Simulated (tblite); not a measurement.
## Geometry relaxation of C4H8BGaO

- system: C4H8BGaO
- method: GFN2-xTB geometry optimisation, gas phase (tblite 0.8.0)

It belongs to a series of runs on one base structure; here: H on C replaced by BH2.

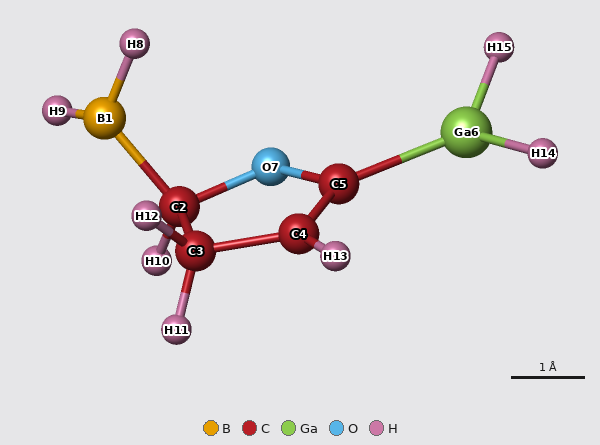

Figure 1. The input geometry (ball-and-stick view, seen at a tilt; atoms are numbered from 1 in the order of the input). Sticks mark near contacts. Bond lengths as drawn: B–C 1.59 Å, B–H 1.18 to 1.20 Å, C–C 1.32 to 1.52 Å, C–Ga 1.93 Å, C–H 1.09 to 1.12 Å, C–O 1.39 to 1.40 Å and Ga–H 1.45 to 1.62 Å.

### Input file
```
{"job": {"kind": "relax", "xc": "GFN2-xTB", "basis": "xTB"}, "charge": 0, "multiplicity": 1}
B     -1.967900     1.115900     0.509200
C     -1.165600     0.457300    -0.696300
C     -1.028200    -1.050300    -0.537400
C      0.413100    -1.308200    -0.395700
C      1.055900    -0.150000    -0.411800
Ga     2.897900     0.428800    -0.298100
O      0.161400     0.902100    -0.586400
H     -1.378600     1.238200     1.529300
H     -2.606600     2.078800     0.182200
H     -1.612800     0.742200    -1.657800
H     -1.474000    -1.548700    -1.424500
H     -1.596000    -1.392800     0.359100
H      0.870500    -2.290500    -0.258900
H      3.899600    -0.827200    -0.085400
H      3.526900     1.612300     0.244800
```

The first line tells a small driver script what to run in tblite; the rest is the geometry in Å.

Command:
```bash
OMP_NUM_THREADS=1 python <driver script> task.json out
```

### Output
```
step      E/eV     max force
  0    -517.96720    2.622
  1    -518.27913    1.784
  2    -518.44925    1.124
  3    -518.55071    0.714
  4    -518.61644    0.707
  5    -518.64828    0.583
  6    -518.66876    0.341
  7    -518.67981    0.355
  8    -518.68734    0.322
  9    -518.69402    0.314
 10    -518.69938    0.200
 11    -518.70284    0.171
 12    -518.70500    0.127
 13    -518.70662    0.117
 14    -518.70851    0.145
 15    -518.71098    0.204
 16    -518.71348    0.176
 17    -518.71585    0.125
 18    -518.71879    0.204
 19    -518.72313    0.288
 20    -518.72883    0.309
 21    -518.73544    0.253
 22    -518.74283    0.272
 23    -518.75109    0.312
 24    -518.76147    0.404
 25    -518.77317    0.328
 26    -518.78178    0.211
 27    -518.78841    0.199
 28    -518.79576    0.345
 29    -518.80494    0.490
 30    -518.81800    0.452
 31    -518.83511    0.278
 32    -518.84293    0.184
 33    -518.84806    0.195
 34    -518.85255    0.159
 35    -518.85613    0.178
 36    -518.86039    0.197
 37    -518.86636    0.223
 38    -518.87304    0.208
 39    -518.87795    0.195
 40    -518.88165    0.156
 41    -518.88507    0.181
 42    -518.88853    0.146
 43    -518.89163    0.172
 44    -518.89466    0.173
 45    -518.89778    0.184
 46    -518.90110    0.179
 47    -518.90448    0.148
 48    -518.90754    0.151
 49    -518.91006    0.138
 50    -518.91194    0.123
 51    -518.91311    0.085
 52    -518.91395    0.095
 53    -518.91488    0.099
 54    -518.91632    0.138
 55    -518.91843    0.156
 56    -518.92105    0.155
 57    -518.92098    0.337
 58    -518.92529    0.136
 59    -518.92696    0.126
 60    -518.93101    0.230
 61    -518.93343    0.123
 62    -518.93538    0.117
 63    -518.93884    0.141
 64    -518.93982    0.064
 65    -518.94035    0.079
 66    -518.94125    0.045
 67    -518.94156    0.046
 68    -518.94208    0.062
 69    -518.94238    0.042
 70    -518.94266    0.030
 71    -518.94282    0.023
 72    -518.94291    0.027
 73    -518.94296    0.017
 74    -518.94301    0.016
 75    -518.94305    0.016
 76    -518.94310    0.025
 77    -518.94314    0.021
 78    -518.94317    0.014
 79    -518.94319    0.009
```

### Trajectory as extended XYZ (Å, eV, eV/Å), 7 of the 80 frames kept, from step=0 to step=79
```
15
Properties=species:S:1:pos:R:3:forces:R:3 step=0 energy=-517.96720
B    -1.9679    1.1159    0.5092    0.8710   2.2870  -0.1990
C    -1.1656    0.4573   -0.6963   -0.9430  -0.6360   0.6870
C    -1.0282   -1.0503   -0.5374   -2.1490  -1.4810  -0.2500
C     0.4131   -1.3082   -0.3957    0.8870  -0.8890   0.1860
C     1.0559   -0.1500   -0.4118   -1.0090   0.4490  -0.3720
Ga    2.8979    0.4288   -0.2981    0.1680  -1.6920   0.1370
O     0.1614    0.9021   -0.5864    1.7750   1.4590  -0.2300
H    -1.3786    1.2382    1.5293   -0.4960  -0.6070  -0.0800
H    -2.6066    2.0788    0.1822   -0.2800  -0.8080   0.3980
H    -1.6128    0.7422   -1.6578    0.4840  -0.0760  -0.1930
H    -1.4740   -1.5487   -1.4245    0.2430  -0.1730   0.4230
H    -1.5960   -1.3928    0.3591    0.2960  -0.0840  -0.4870
H     0.8705   -2.2905   -0.2589   -0.2950   0.4360  -0.1290
H     3.8996   -0.8272   -0.0854   -0.1010   0.1090  -0.2790
H     3.5269    1.6123    0.2448    0.5490   1.7060   0.3880
15
Properties=species:S:1:pos:R:3:forces:R:3 step=13 energy=-518.70662
B    -1.8562    1.2865    0.4794    0.0360   0.0530   0.0000
C    -1.1685    0.4609   -0.6881   -0.0400  -0.0350   0.0120
C    -1.0929   -1.0810   -0.5315   -0.0190  -0.0240  -0.0120
C     0.3910   -1.3028   -0.3905   -0.0130  -0.0190  -0.0010
C     1.0375   -0.1390   -0.4573   -0.0050  -0.0550   0.0310
Ga    2.9405    0.3277   -0.1320   -0.0180   0.0900  -0.0160
O     0.2179    0.9393   -0.6425    0.0470  -0.0270   0.0310
H    -1.4388    1.1631    1.5626   -0.0070  -0.0720  -0.0030
H    -2.6869    2.0745    0.2523   -0.0080  -0.0280  -0.0100
H    -1.5349    0.7083   -1.6905    0.0270   0.0360  -0.0140
H    -1.4968   -1.6080   -1.4010    0.0090   0.0360  -0.0170
H    -1.6337   -1.4462    0.3465    0.0280   0.0970   0.0150
H     0.8463   -2.2726   -0.2844   -0.0280   0.0050   0.0160
H     3.9684   -0.8683   -0.1508    0.0810   0.0060   0.0110
H     3.5028    1.7655    0.2003   -0.0890  -0.0630  -0.0430
15
Properties=species:S:1:pos:R:3:forces:R:3 step=26 energy=-518.78178
B    -1.8080    1.2391    0.4626    0.0220   0.1180   0.1030
C    -1.0115    0.5334   -0.7063   -0.1210   0.0440   0.0270
C    -1.1380   -1.0078   -0.5352   -0.0830   0.0600   0.0120
C     0.3023   -1.4067   -0.3512   -0.0290  -0.1300  -0.0430
C     1.0886   -0.3375   -0.3647    0.0280  -0.1420  -0.0710
Ga    2.9556    0.3078   -0.1974   -0.0320   0.0710   0.1210
O     0.4075    0.8376   -0.5631    0.1520  -0.0110   0.0070
H    -1.5017    0.9149    1.5407   -0.0110   0.1220   0.0810
H    -2.6494    2.0251    0.2759   -0.0200  -0.0650  -0.0320
H    -1.2805    0.8537   -1.7186    0.0090  -0.0920  -0.0410
H    -1.6280   -1.5092   -1.3749    0.1520   0.1040  -0.1020
H    -1.7240   -1.2556    0.3555    0.0140  -0.0310   0.0260
H     0.6239   -2.4197   -0.2207   -0.0040  -0.1630   0.0050
H     4.2518   -0.6216   -0.1212   -0.1140   0.1060  -0.0460
H     3.1070    1.8545   -0.0089    0.0370   0.0080  -0.0490
15
Properties=species:S:1:pos:R:3:forces:R:3 step=40 energy=-518.88165
B    -1.7152    1.2596    0.4986   -0.0270  -0.0710  -0.0290
C    -0.8761    0.5535   -0.6383   -0.0950  -0.0740  -0.0630
C    -1.1516   -0.9761   -0.5538   -0.0210  -0.0360   0.0340
C     0.2357   -1.5414   -0.3488   -0.0300  -0.0100   0.0220
C     1.1327   -0.5649   -0.2996   -0.0290  -0.0200  -0.0580
Ga    2.8820    0.3649   -0.1641   -0.0720  -0.0490  -0.0560
O     0.5591    0.6900   -0.4794    0.0090   0.0070   0.0720
H    -1.4484    1.0531    1.6126    0.1070   0.0780   0.0560
H    -2.6476    1.8895    0.2021   -0.0980   0.0210   0.0380
H    -1.1167    0.9132   -1.6432    0.1200   0.0390  -0.0910
H    -1.6313   -1.3736   -1.4542    0.0600   0.0750   0.0320
H    -1.7926   -1.2235    0.2985   -0.0240  -0.0210  -0.0050
H     0.4055   -2.5985   -0.2501    0.0480   0.0580   0.0010
H     4.2867   -0.3550   -0.1420    0.0800  -0.0390   0.0190
H     2.8734    1.9171   -0.1659   -0.0290   0.0430   0.0290
15
Properties=species:S:1:pos:R:3:forces:R:3 step=53 energy=-518.91488
B    -1.7120    1.2858    0.4988   -0.0230   0.0150   0.0140
C    -0.8827    0.5355   -0.6155    0.0370   0.0780   0.0200
C    -1.1590   -0.9954   -0.5694    0.0040   0.0320  -0.0080
C     0.2264   -1.5642   -0.3633   -0.0070  -0.0120   0.0070
C     1.1239   -0.5921   -0.2734   -0.0240   0.0250  -0.0100
Ga    2.8638    0.3526   -0.1532   -0.0340  -0.0230  -0.0080
O     0.5496    0.6683   -0.3979   -0.0370  -0.0010  -0.0760
H    -1.2690    1.3365    1.5774   -0.0050   0.0140  -0.0060
H    -2.7530    1.7559    0.2520    0.0290  -0.0940  -0.0120
H    -1.0629    0.9056   -1.6324    0.0030   0.0110   0.0120
H    -1.6047   -1.3511   -1.5003   -0.0240  -0.0260  -0.0130
H    -1.8315   -1.2704    0.2485    0.0370  -0.0030   0.0310
H     0.4166   -2.6192   -0.3093   -0.0240  -0.0260   0.0070
H     4.2853   -0.3454   -0.1463    0.0430  -0.0090   0.0140
H     2.8049    1.9055   -0.1433    0.0260   0.0180   0.0280
15
Properties=species:S:1:pos:R:3:forces:R:3 step=66 energy=-518.94125
B    -1.7116    1.2933    0.4977    0.0170  -0.0070   0.0140
C    -0.8862    0.5505   -0.6186    0.0010  -0.0070  -0.0130
C    -1.1643   -0.9826   -0.5784    0.0040   0.0060   0.0090
C     0.2224   -1.5531   -0.4009   -0.0080   0.0030   0.0260
C     1.1240   -0.5803   -0.3427   -0.0110   0.0050   0.0220
Ga    2.8851    0.3178   -0.1329   -0.0290  -0.0040  -0.0140
O     0.5518    0.6798   -0.4635    0.0080   0.0070  -0.0190
H    -1.1688    1.6703    1.4590   -0.0380   0.0090   0.0000
H    -2.8650    1.4087    0.3527    0.0400  -0.0150   0.0140
H    -1.1173    0.9326   -1.6212    0.0240  -0.0050  -0.0360
H    -1.6361   -1.3423   -1.4965    0.0010   0.0270   0.0270
H    -1.8095   -1.2588    0.2616    0.0130  -0.0020  -0.0100
H     0.3996   -2.6094   -0.3228    0.0280   0.0050  -0.0230
H     4.3104   -0.3895   -0.1165   -0.0320  -0.0090  -0.0030
H     2.8609    1.8710   -0.0045   -0.0180  -0.0120   0.0060
15
Properties=species:S:1:pos:R:3:forces:R:3 step=79 energy=-518.94319
B    -1.7065    1.2899    0.4946   -0.0040   0.0010  -0.0010
C    -0.8801    0.5561   -0.6261    0.0020   0.0010   0.0010
C    -1.1626   -0.9758   -0.5745   -0.0010  -0.0010  -0.0010
C     0.2219   -1.5496   -0.3998    0.0010  -0.0010   0.0040
C     1.1248   -0.5784   -0.3444    0.0030  -0.0010   0.0010
Ga    2.8811    0.3174   -0.1342   -0.0030  -0.0010   0.0020
O     0.5571    0.6831   -0.4722    0.0040  -0.0010   0.0010
H    -1.1730    1.6903    1.4508    0.0040  -0.0020  -0.0020
H    -2.8632    1.3673    0.3642   -0.0070   0.0020  -0.0050
H    -1.1087    0.9307   -1.6327    0.0020   0.0020   0.0000
H    -1.6423   -1.3352   -1.4873   -0.0090  -0.0010  -0.0010
H    -1.8034   -1.2463    0.2702    0.0000   0.0010   0.0030
H     0.4035   -2.6055   -0.3280    0.0050   0.0000  -0.0020
H     4.2969   -0.4031   -0.1194   -0.0020   0.0040  -0.0060
H     2.8502    1.8670    0.0113    0.0040  -0.0010   0.0040
```

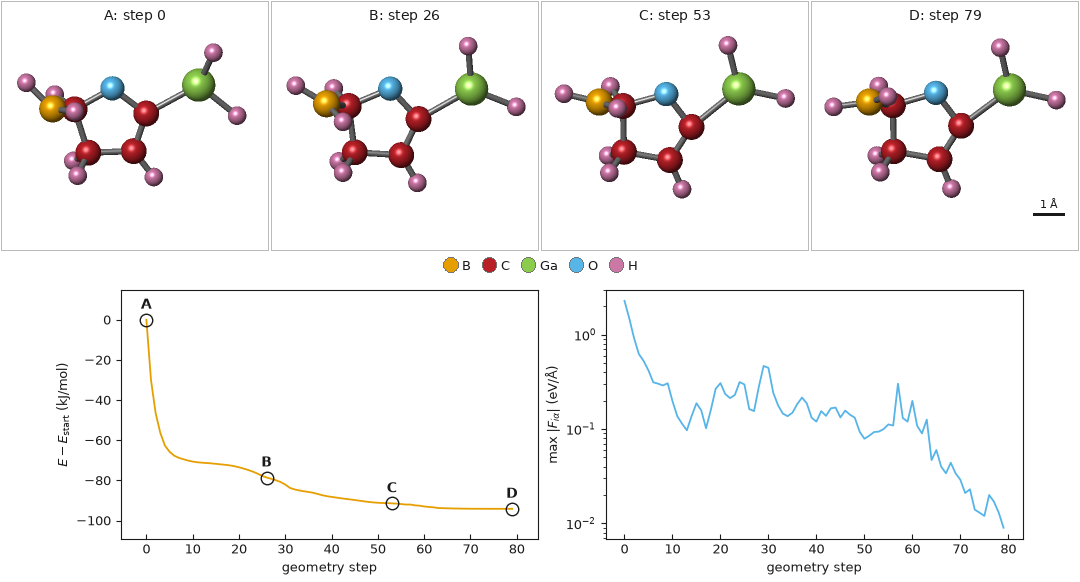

Figure 2. Frames of the relaxation (ball-and-stick view, seen at a tilt) above the curves, on which the letters mark them (steps are counted from 0).

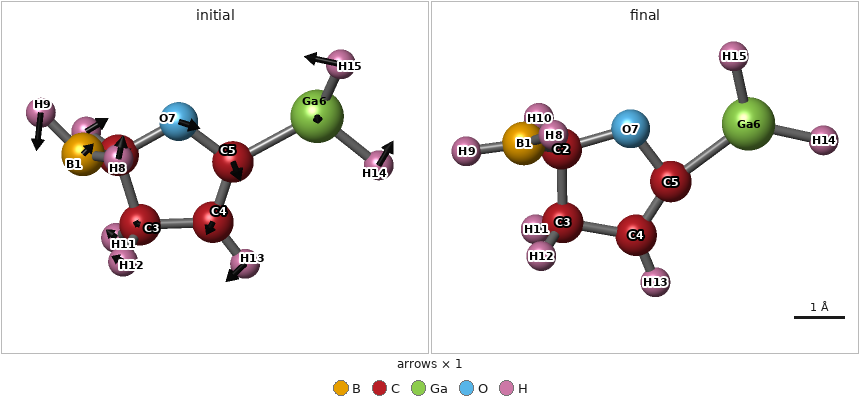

Figure 3. Before (left) and after (right) the relaxation, at one scale (ball-and-stick view, seen at a tilt). The black arrows give the displacements, at true length. H9 moves most after the best rigid fit: 0.79 Å. By element the largest moves are H 0.79 Å, O 0.46 Å, C 0.44 Å, B 0.31 Å, Ga 0.19 Å. Among the contacts that change: Ga6–H15 1.446 → 1.557 Å, C5–Ga6 1.934 → 1.983 Å, C2–O7 1.404 → 1.451 Å, C3–C4 1.471 → 1.509 Å. Among the angles that change: Ga6–C5–O7 113.2° → 87.8°, C4–C5–Ga6 136.3° → 159.7°, C5–Ga6–H15 132.9° → 116.2°. Over 79 geometry steps the energy falls by 94.2 kJ/mol. The largest force component goes from 2.3 to 0.009 eV/Å. (Atoms are counted from 1 in the order of the input.)

### Summary

| quantity | value |
| --- | --- |
| outcome | converged |
| total energy | −518.9432 eV |
| hardware | 1 CPU thread, shared host |
| peak memory | 0.18 GiB |

Cost: the GFN2-xTB geometry optimisation behind this (15 atoms in its input) took 0.26 s of wall time on one thread of AMD EPYC 9R45. The machine was shared, so the time is rough.
